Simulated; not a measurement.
# How phonons limit the conductivity of HfMo₂

HfMo₂, tetragonal, space group I4/mmm (No. 139); a = 3.224 Å and c = 10.081 Å. Computed with PBE: phonons by linear response on 3 × 3 × 3 wavevectors and couplings interpolated to a 16 × 16 × 16 mesh, at the computed lattice constants.

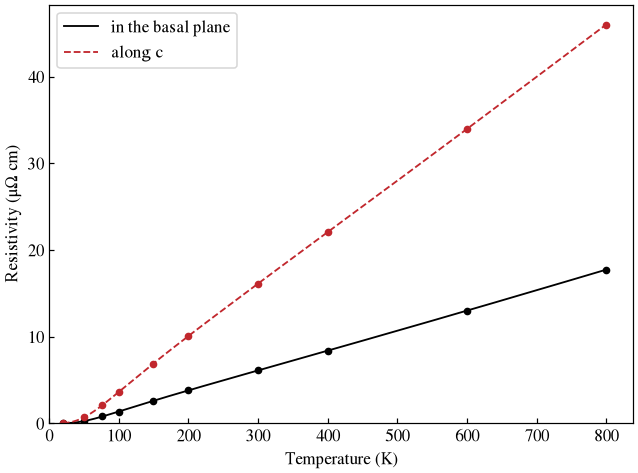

At 300 K scattering by phonons gives 6.10 μΩ cm in the basal plane and 16.1 μΩ cm along c. Above room temperature the resistivity in the basal plane rises as T to the power 1.09, almost in proportion to T. Between the two finest meshes of electron states the mean over directions at 300 K still changes by 3 %. Impurities, defects and surfaces, which add to the resistivity of a real sample, are left out.

Spin–orbit coupling is left out; with Hf in the crystal it can change these values noticeably.

This is a hypothetical crystal: its structure was drawn up for calculations, not measured.

Run time: 18 min on 4 threads of Arm Neoverse V2, shared host (DFPT phonons and electron-phonon coupling, PBE, HfMo2, 3 atoms, k-mesh 9×9×9, cutoff 420 eV, q-mesh 3×3×3, dense mesh 16×16×16).
